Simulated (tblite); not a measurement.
Geometry relaxation, with input and output: C$_{3}$H$_{4}$F$_{3}$NO

System: C$_{3}$H$_{4}$F$_{3}$NO, SMILES CNC(=O)C(F)(F)F.
Method: GFN2-xTB geometry optimisation, gas phase (tblite 0.8.0).

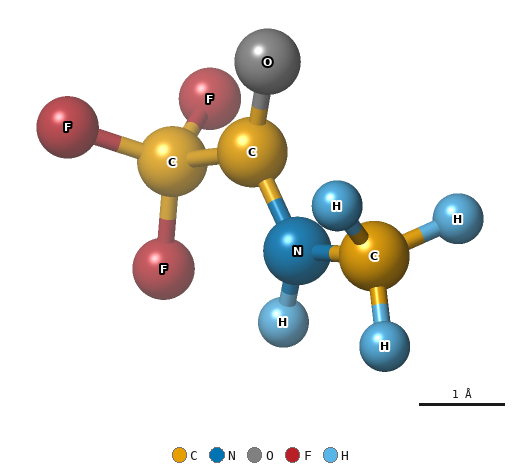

*The structure as given in the input (ball-and-stick view, seen at a tilt).*

**The input**
```
{"job": {"xc": "GFN2-xTB", "basis": "xTB", "kind": "relax"}, "charge": 0, "multiplicity": 1}
C     -1.902000    -0.218500     0.269700
N     -0.556500    -0.101600    -0.253800
C      0.474700     0.105100     0.572500
O      0.411200     0.230400     1.769100
C      1.850300     0.196600    -0.155600
F      1.740500     0.053600    -1.493300
F      2.435500     1.377000     0.055100
F      2.687600    -0.755700     0.261800
H     -2.031600    -1.201800     0.787700
H     -2.067300     0.599700     1.011900
H     -2.623100    -0.130800    -0.573800
H     -0.407400    -0.244900    -1.242300
```

The first line tells a small driver script what to run in tblite; the rest is the geometry in Å.

Launched with:
```bash
OMP_NUM_THREADS=1 python <driver script> task.json out
```

**The program's output**
```
step      E/eV     max force
  0    -806.85973    0.868
  1    -806.88535    0.455
  2    -806.89510    0.251
  3    -806.89610    0.142
  4    -806.89663    0.139
  5    -806.89681    0.055
  6    -806.89691    0.034
  7    -806.89697    0.022
  8    -806.89703    0.029
  9    -806.89716    0.047
 10    -806.89733    0.056
 11    -806.89760    0.050
 12    -806.89797    0.050
 13    -806.89850    0.063
 14    -806.89921    0.094
 15    -806.90013    0.097
 16    -806.90125    0.112
 17    -806.90267    0.123
 18    -806.90462    0.130
 19    -806.90727    0.200
 20    -806.91023    0.271
 21    -806.90782    0.361
 22    -806.91432    0.213
 23    -806.91623    0.115
 24    -806.91816    0.101
 25    -806.92033    0.360
 26    -806.92459    0.193
 27    -806.92659    0.128
 28    -806.92616    0.327
 29    -806.93003    0.057
 30    -806.93079    0.061
 31    -806.93178    0.107
 32    -806.93234    0.075
 33    -806.93325    0.036
 34    -806.93347    0.036
 35    -806.93360    0.037
 36    -806.93373    0.036
 37    -806.93392    0.028
 38    -806.93409    0.038
 39    -806.93423    0.037
 40    -806.93434    0.027
 41    -806.93443    0.023
 42    -806.93450    0.019
 43    -806.93457    0.024
 44    -806.93464    0.026
 45    -806.93470    0.019
 46    -806.93475    0.017
 47    -806.93479    0.015
 48    -806.93482    0.022
 49    -806.93486    0.022
 50    -806.93489    0.012
 51    -806.93491    0.011
 52    -806.93492    0.013
 53    -806.93494    0.018
 54    -806.93496    0.017
 55    -806.93499    0.016
 56    -806.93502    0.018
 57    -806.93506    0.019
 58    -806.93511    0.027
 59    -806.93517    0.029
 60    -806.93525    0.022
 61    -806.93533    0.022
 62    -806.93541    0.029
 63    -806.93549    0.037
 64    -806.93562    0.041
 65    -806.93585    0.046
 66    -806.93621    0.060
 67    -806.93664    0.068
 68    -806.93709    0.062
 69    -806.93747    0.039
 70    -806.93737    0.132
 71    -806.93798    0.058
 72    -806.93824    0.057
 73    -806.93556    0.315
 74    -806.93882    0.050
 75    -806.93914    0.043
 76    -806.92296    0.664
 77    -806.93952    0.042
 78    -806.93982    0.038
 79    -806.92741    0.608
 80    -806.94039    0.033
 81    -806.94077    0.037
 82    -806.93967    0.257
 83    -806.94149    0.051
 84    -806.94177    0.062
 85    -806.94201    0.127
 86    -806.94236    0.070
 87    -806.94268    0.061
 88    -806.94404    0.039
 89    -806.94410    0.146
 90    -806.94473    0.075
 91    -806.94493    0.035
 92    -806.94511    0.054
 93    -806.94529    0.039
 94    -806.94560    0.035
 95    -806.94604    0.044
 96    -806.94648    0.063
 97    -806.94679    0.062
 98    -806.94720    0.053
 99    -806.94749    0.047
100    -806.94783    0.046
101    -806.94822    0.035
102    -806.94839    0.062
103    -806.94836    0.069
104    -806.94859    0.022
105    -806.94861    0.023
106    -806.94864    0.014
107    -806.94867    0.007
108    -806.94867    0.006
109    -806.94868    0.005
110    -806.94868    0.004
111    -806.94869    0.005
112    -806.94869    0.006
113    -806.94870    0.006
114    -806.94870    0.004
```

**Trajectory as extended XYZ (Å, eV, eV/Å), 12 frames, from step=0 to step=114**
```
12
Properties=species:S:1:pos:R:3:forces:R:3 step=0 energy=-806.85973
C    -1.9020   -0.2185    0.2697   -0.4930  -0.0260   0.1500
N    -0.5565   -0.1016   -0.2538   -0.0710  -0.0300  -0.0280
C     0.4747    0.1051    0.5725    0.0080   0.0040   0.0070
O     0.4112    0.2304    1.7691    0.0070   0.0230  -0.0080
C     1.8503    0.1966   -0.1556    0.0000   0.0000   0.0000
F     1.7405    0.0536   -1.4933    0.0010  -0.0040   0.0050
F     2.4355    1.3770    0.0551    0.0010  -0.0030   0.0010
F     2.6876   -0.7557    0.2618   -0.0010   0.0010  -0.0010
H    -2.0316   -1.2018    0.7877    0.0180   0.7410  -0.3830
H    -2.0673    0.5997    1.0119    0.0590  -0.6520  -0.5340
H    -2.6231   -0.1308   -0.5738    0.4900  -0.0640   0.7140
H    -0.4074   -0.2449   -1.2423   -0.0180   0.0090   0.0780
12
Properties=species:S:1:pos:R:3:forces:R:3 step=10 energy=-806.89733
C    -1.9019   -0.2203    0.2686    0.0010  -0.0030  -0.0010
N    -0.5549   -0.1071   -0.2529   -0.0300  -0.0030   0.0120
C     0.4758    0.1080    0.5728   -0.0110   0.0090   0.0300
O     0.4133    0.2430    1.7689   -0.0080   0.0070  -0.0550
C     1.8516    0.1964   -0.1552   -0.0220  -0.0020  -0.0010
F     1.7395    0.0520   -1.4925    0.0140   0.0010  -0.0030
F     2.4360    1.3774    0.0547    0.0120  -0.0230  -0.0040
F     2.6873   -0.7575    0.2622   -0.0010   0.0220  -0.0030
H    -2.0421   -1.1808    0.7678    0.0060  -0.0110  -0.0150
H    -2.0696    0.5698    1.0004    0.0270  -0.0090   0.0090
H    -2.6150   -0.1254   -0.5444    0.0150   0.0140  -0.0160
H    -0.4082   -0.2462   -1.2413   -0.0020  -0.0020   0.0450
12
Properties=species:S:1:pos:R:3:forces:R:3 step=20 energy=-806.91023
C    -1.9030   -0.2582    0.2717   -0.0270   0.0150   0.0110
N    -0.5441   -0.1664   -0.2167   -0.0570  -0.0170  -0.0300
C     0.4709    0.1950    0.5775   -0.0010  -0.0020  -0.0340
O     0.4028    0.4898    1.7454    0.0420  -0.0860  -0.2540
C     1.8508    0.2049   -0.1653   -0.0510   0.0280   0.0970
F     1.7449    0.0279   -1.5020   -0.0590   0.0280   0.1600
F     2.4804    1.3644    0.0220    0.0430  -0.0180  -0.0370
F     2.6452   -0.7736    0.2823   -0.0300   0.0380  -0.0200
H    -2.1609   -1.2842    0.5510    0.0990   0.0550  -0.0350
H    -1.9888    0.3765    1.1532   -0.0400  -0.0240  -0.0190
H    -2.5840    0.0759   -0.5090   -0.0190   0.0500   0.0790
H    -0.4022   -0.3428   -1.2009    0.1000  -0.0670   0.0830
12
Properties=species:S:1:pos:R:3:forces:R:3 step=31 energy=-806.93178
C    -1.8965   -0.2772    0.2715   -0.0560  -0.0020   0.0290
N    -0.5334   -0.2058   -0.1998    0.0030   0.0280  -0.0040
C     0.4583    0.2790    0.5565    0.0040   0.0030   0.0180
O     0.3749    0.6936    1.6853   -0.0380  -0.0160  -0.0990
C     1.8396    0.2273   -0.1645    0.0010  -0.0060   0.0290
F     1.7143    0.0175   -1.4929    0.0710   0.0050   0.0400
F     2.5368    1.3498   -0.0114   -0.0350   0.0020  -0.0100
F     2.5799   -0.7795    0.3157    0.0140  -0.0190  -0.0600
H    -2.2264   -1.3185    0.3035   -0.0160   0.0860  -0.0100
H    -1.9283    0.1444    1.2763    0.0090  -0.0250  -0.0550
H    -2.5525    0.2972   -0.3873    0.0360  -0.0680   0.0630
H    -0.3548   -0.5184   -1.1438    0.0060   0.0110   0.0590
12
Properties=species:S:1:pos:R:3:forces:R:3 step=41 energy=-806.93443
C    -1.8974   -0.2791    0.2754    0.0010  -0.0100   0.0010
N    -0.5349   -0.2128   -0.2003    0.0060  -0.0150   0.0080
C     0.4551    0.2889    0.5459    0.0090  -0.0010  -0.0110
O     0.3629    0.7392    1.6592   -0.0130  -0.0020   0.0050
C     1.8420    0.2252   -0.1642   -0.0020   0.0080   0.0050
F     1.7308    0.0206   -1.4939    0.0170   0.0110   0.0100
F     2.5342    1.3488    0.0003    0.0070   0.0010  -0.0080
F     2.5810   -0.7848    0.3117   -0.0130  -0.0030  -0.0080
H    -2.2480   -1.3109    0.2625   -0.0100  -0.0100   0.0000
H    -1.9161    0.0973    1.2963    0.0100   0.0170  -0.0080
H    -2.5480    0.3307   -0.3519   -0.0020   0.0070   0.0070
H    -0.3497   -0.5539   -1.1319   -0.0100  -0.0020   0.0000
12
Properties=species:S:1:pos:R:3:forces:R:3 step=51 energy=-806.93491
C    -1.8961   -0.2816    0.2781    0.0010  -0.0040  -0.0060
N    -0.5336   -0.2281   -0.2004    0.0000   0.0040   0.0040
C     0.4527    0.2918    0.5388    0.0020   0.0010   0.0040
O     0.3535    0.7511    1.6480    0.0040   0.0070   0.0000
C     1.8425    0.2292   -0.1648   -0.0010   0.0000   0.0020
F     1.7399    0.0319   -1.4959   -0.0050   0.0030   0.0030
F     2.5395    1.3484    0.0088   -0.0030   0.0000   0.0050
F     2.5731   -0.7871    0.3112   -0.0020  -0.0060  -0.0090
H    -2.2602   -1.3084    0.2578   -0.0010  -0.0080   0.0050
H    -1.9057    0.0896    1.3011    0.0040   0.0020  -0.0070
H    -2.5418    0.3419   -0.3411    0.0000   0.0050  -0.0030
H    -0.3518   -0.5694   -1.1324    0.0000  -0.0040   0.0010
12
Properties=species:S:1:pos:R:3:forces:R:3 step=62 energy=-806.93541
C    -1.8931   -0.2816    0.2777   -0.0100  -0.0030  -0.0070
N    -0.5304   -0.2382   -0.1995   -0.0090   0.0090   0.0110
C     0.4513    0.2901    0.5394   -0.0080   0.0080   0.0120
O     0.3459    0.7587    1.6443    0.0150   0.0000  -0.0090
C     1.8391    0.2302   -0.1639    0.0120   0.0090  -0.0030
F     1.7317    0.0685   -1.4994    0.0040   0.0030  -0.0050
F     2.5431    1.3392    0.0383    0.0280   0.0030   0.0020
F     2.5623   -0.8049    0.2824    0.0010  -0.0030   0.0000
H    -2.2552   -1.3095    0.2865   -0.0060   0.0030   0.0120
H    -1.8995    0.1204    1.2895   -0.0210  -0.0160  -0.0110
H    -2.5391    0.3241   -0.3588    0.0030  -0.0050   0.0000
H    -0.3442   -0.5879   -1.1274   -0.0080  -0.0060  -0.0020
12
Properties=species:S:1:pos:R:3:forces:R:3 step=72 energy=-806.93824
C    -1.8916   -0.2896    0.2784    0.0110  -0.0040  -0.0070
N    -0.5197   -0.2711   -0.1763    0.0030  -0.0200   0.0250
C     0.4501    0.3131    0.5377   -0.0290   0.0360   0.0330
O     0.3284    0.8418    1.6134    0.0250  -0.0010  -0.0440
C     1.8381    0.2462   -0.1686   -0.0140   0.0010   0.0010
F     1.7152    0.2446   -1.5120    0.0030  -0.0020  -0.0100
F     2.6148    1.2730    0.1544   -0.0060  -0.0030   0.0050
F     2.4951   -0.8797    0.1475   -0.0180  -0.0250   0.0050
H    -2.2502   -1.3155    0.3615    0.0050   0.0040  -0.0020
H    -1.9238    0.1888    1.2551   -0.0030  -0.0020   0.0080
H    -2.5257    0.2618   -0.4170   -0.0020  -0.0170   0.0040
H    -0.3190   -0.7043   -1.0651    0.0240   0.0350  -0.0180
12
Properties=species:S:1:pos:R:3:forces:R:3 step=82 energy=-806.93967
C    -1.8851   -0.3112    0.2809    0.0010   0.0180   0.0040
N    -0.4988   -0.3094   -0.1269    0.0060   0.0350  -0.0260
C     0.4465    0.3642    0.5402   -0.0100   0.0610   0.0950
O     0.3242    0.9730    1.5731   -0.0570  -0.0780  -0.1680
C     1.8240    0.2615   -0.1785    0.1830  -0.0370  -0.0110
F     1.7016    0.4266   -1.5162    0.0390  -0.0260   0.2180
F     2.6937    1.1668    0.2615   -0.1100  -0.2040  -0.1100
F     2.3654   -0.9635   -0.0017   -0.0550   0.2410  -0.0580
H    -2.2382   -1.3324    0.4205    0.0170  -0.0120   0.0210
H    -1.9566    0.2346    1.2207    0.0010  -0.0230  -0.0310
H    -2.5015    0.1796   -0.4753    0.0220  -0.0050   0.0380
H    -0.2633   -0.7807   -0.9893   -0.0380   0.0290   0.0300
12
Properties=species:S:1:pos:R:3:forces:R:3 step=93 energy=-806.94529
C    -1.8774   -0.3248    0.2885   -0.0050   0.0040  -0.0020
N    -0.4904   -0.3238   -0.1148   -0.0090   0.0060  -0.0210
C     0.4382    0.3967    0.5248    0.0030   0.0340   0.0190
O     0.2825    1.0701    1.5099    0.0220  -0.0200  -0.0130
C     1.8241    0.2625   -0.1746    0.0070   0.0020  -0.0030
F     1.7136    0.5060   -1.4972    0.0240   0.0020   0.0100
F     2.7356    1.0911    0.3121   -0.0100  -0.0100   0.0000
F     2.3063   -0.9895   -0.0692   -0.0200   0.0130   0.0070
H    -2.2288   -1.3467    0.4267    0.0070  -0.0020  -0.0010
H    -1.9554    0.2194    1.2277    0.0220  -0.0020  -0.0010
H    -2.4881    0.1713   -0.4667   -0.0320  -0.0130  -0.0010
H    -0.2482   -0.8230   -0.9580   -0.0110  -0.0140   0.0040
12
Properties=species:S:1:pos:R:3:forces:R:3 step=103 energy=-806.94836
C    -1.8760   -0.3351    0.2954    0.0160   0.0030  -0.0170
N    -0.4958   -0.3046   -0.1323   -0.0070   0.0030   0.0120
C     0.4305    0.4255    0.5014   -0.0110  -0.0160  -0.0580
O     0.2684    1.1275    1.4641   -0.0100   0.0240   0.0510
C     1.8236    0.2667   -0.1762   -0.0240  -0.0080   0.0030
F     1.7783    0.6355   -1.4703   -0.0180   0.0310  -0.0380
F     2.7708    0.9769    0.4140    0.0420   0.0380   0.0260
F     2.2152   -1.0208   -0.1766    0.0120  -0.0660   0.0150
H    -2.1744   -1.3543    0.5410    0.0110  -0.0030   0.0100
H    -1.9635    0.2953    1.1778    0.0060  -0.0060   0.0120
H    -2.5264    0.0504   -0.4897    0.0030   0.0040  -0.0210
H    -0.2389   -0.8537   -0.9395   -0.0220  -0.0050   0.0050
12
Properties=species:S:1:pos:R:3:forces:R:3 step=114 energy=-806.94870
C    -1.8756   -0.3342    0.2946   -0.0030   0.0000   0.0010
N    -0.4962   -0.3030   -0.1332   -0.0010  -0.0020  -0.0020
C     0.4306    0.4249    0.5015   -0.0010   0.0000  -0.0010
O     0.2687    1.1234    1.4676   -0.0020   0.0010   0.0030
C     1.8239    0.2667   -0.1760    0.0020  -0.0030  -0.0010
F     1.7772    0.6443   -1.4684    0.0000   0.0010   0.0000
F     2.7735    0.9729    0.4180    0.0000  -0.0020  -0.0030
F     2.2127   -1.0232   -0.1822    0.0000   0.0020   0.0010
H    -2.1679   -1.3519    0.5543    0.0000   0.0020  -0.0010
H    -1.9659    0.3052    1.1705    0.0010  -0.0010  -0.0020
H    -2.5259    0.0381   -0.4973    0.0000  -0.0010   0.0020
H    -0.2433   -0.8539   -0.9403    0.0030   0.0020   0.0020
```

**Summary**

| quantity | value |
| --- | --- |
| outcome | converged |
| total energy | −806.9487 eV |
| hardware | 1 CPU thread, shared host |
| wall time | 0.51 s |
| peak memory | 0.17 GiB |

Hardware: one thread of Arm Neoverse V1. The machine was shared with other jobs.
